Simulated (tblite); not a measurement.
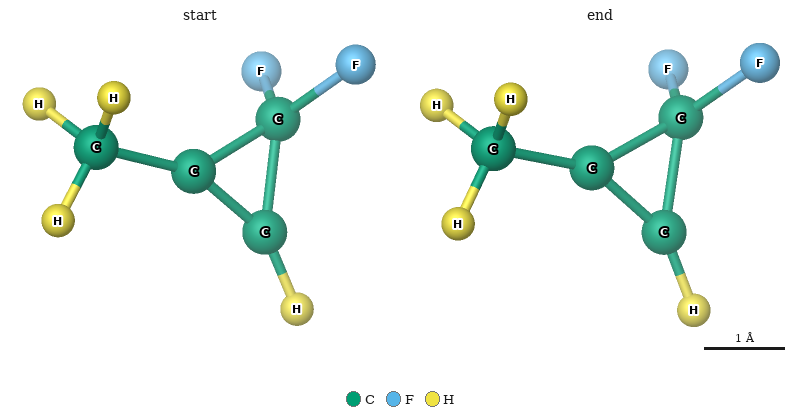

The structure of C₄H₄F₂ before (left) and after (right) a relaxation, at one scale.

The picture is a ball-and-stick view, seen from a free direction.

Theory: tblite, GFN2-xTB geometry optimisation, gas phase. 

Summarise the run.

After 22 geometry steps the energy has fallen by 0.140 eV. The atom that moves furthest after the best rigid fit is an F atom (0.091 Å). Largest moves by element: F 0.091 Å, C 0.054 Å, H 0.051 Å. Among the contacts that change: C–C 1.417 → 1.468 Å, C–C 1.288 → 1.321 Å, C–F 1.386 → 1.363 Å, C–C 1.452 → 1.463 Å. Bond angles that change, for instance: C–C–C 140.7° → 145.2°, C–C–C 155.6° → 151.8°, F–C–F 109.0° → 106.0°. The run took 0.13 s on 1 thread of Arm Neoverse N1 (shared host).
